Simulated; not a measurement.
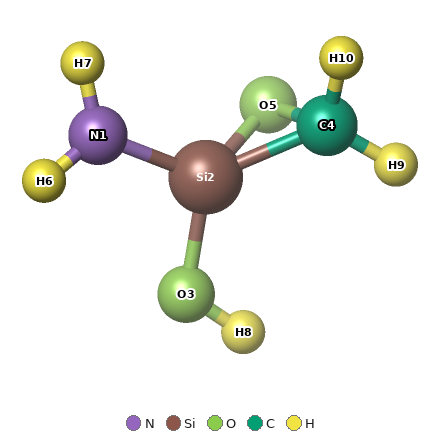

The system is CH₅NO₂Si, SMILES N[Si]1(O)CO1; the picture shows the reference structure. The first coordinate is: dihedral H6–N1–Si2–C4; the second: dihedral C4–Si2–O3–H8. Nothing is relaxed (all other coordinates rigid). The grid has 12 × 12 points. Points are written as (first, second). All energies are given in kJ/mol relative to the lowest grid point. Method: RKS r2SCAN-D4/def2-SVP.

Its coordinates:

```xyz
10

N    -0.1727    1.4025    1.0428
Si   -0.1859   -0.0711    0.2146
O    -0.5475   -1.2006    1.3621
C     0.6278   -0.4732   -1.3554
O    -0.8524   -0.1060   -1.3063
H    -0.1321    1.4604    2.0525
H    -0.1715    2.3014    0.5785
H    -0.4711   -2.1212    1.0869
H     0.7827   -1.4985   -1.7279
H     1.2061    0.2551   -1.9450
```

Range: dihedral H6–N1–Si2–C4 from −180 to 150°; dihedral C4–Si2–O3–H8 from −180 to 150°.

### Predict the map.

The lowest grid point is at (−150°, −30°); the map holds 2 wells of about this depth. The highest grid point, (120°, 90°), lies 48.1 kJ/mol above the lowest. Round the minimum the valley is somewhat tilted: raising dihedral H6–N1–Si2–C4 shifts the best value of dihedral C4–Si2–O3–H8 upwards (coupling k₁₂/√(k₁₁k₂₂) about −0.3).

| dihedral C4–Si2–O3–H8 ↓, dihedral H6–N1–Si2–C4 → | −180 | −150 | −120 | −90 | −60 | −30 | 0 | 30 | 60 | 90 | 120 | 150 |
| --- | --- | --- | --- | --- | --- | --- | --- | --- | --- | --- | --- | --- |
| 150 | 22.5 | 17.3 | 19.8 | 28.7 | 34.7 | 30.8 | 22.1 | 17.4 | 20.3 | 29.3 | 35.3 | 31.3 |
| 120 | 21.4 | 18.3 | 25.6 | 36.9 | 40.8 | 32.4 | 21.0 | 18.2 | 25.8 | 37.3 | 41.3 | 32.9 |
| 90 | 22.2 | 16.7 | 25.9 | 41.5 | 47.9 | 37.6 | 22.0 | 16.7 | 26.1 | 41.7 | 48.1 | 37.9 |
| 60 | 21.7 | 12.0 | 19.3 | 37.1 | 47.8 | 39.6 | 21.6 | 12.0 | 19.5 | 37.2 | 47.9 | 39.8 |
| 30 | 17.3 | 5.3 | 9.2 | 25.5 | 38.3 | 33.9 | 17.2 | 5.3 | 9.3 | 25.5 | 38.3 | 34.0 |
| 0 | 10.6 | 0.4 | 3.0 | 16.1 | 26.9 | 24.0 | 10.6 | 0.4 | 3.0 | 16.1 | 26.8 | 24.0 |
| −30 | 6.5 | 0.0 | 4.9 | 16.7 | 23.6 | 18.4 | 6.6 | 0.1 | 5.0 | 16.6 | 23.5 | 18.3 |
| −60 | 8.4 | 3.5 | 11.8 | 25.5 | 30.8 | 22.0 | 8.6 | 3.7 | 12.0 | 25.5 | 30.7 | 21.9 |
| −90 | 15.1 | 8.0 | 17.0 | 33.9 | 41.5 | 31.8 | 15.3 | 8.3 | 17.4 | 34.0 | 41.5 | 31.7 |
| −120 | 21.6 | 10.6 | 16.6 | 34.3 | 45.9 | 39.1 | 21.7 | 11.0 | 17.1 | 34.7 | 46.1 | 39.2 |
| −150 | 24.5 | 11.8 | 13.6 | 28.7 | 41.9 | 39.3 | 24.4 | 12.1 | 14.2 | 29.3 | 42.3 | 39.6 |
| −180 | 24.4 | 14.2 | 14.0 | 25.0 | 35.7 | 34.7 | 24.2 | 14.4 | 14.6 | 25.7 | 36.2 | 35.2 |

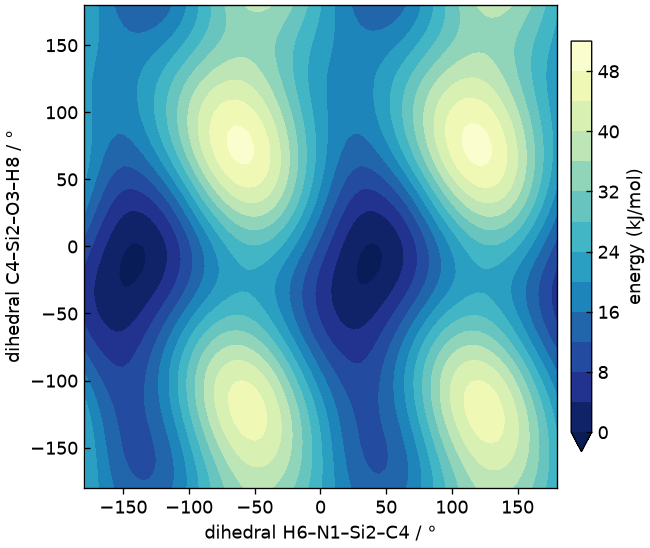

The picture shows filled contours. Between grid points the surface is interpolated.

Time for the 144 points that were run: 8.3 min on 1 thread of INTEL(R) XEON(R) PLATINUM 8581C CPU @ 2.30GHz (Emerald Rapids) (shared host).
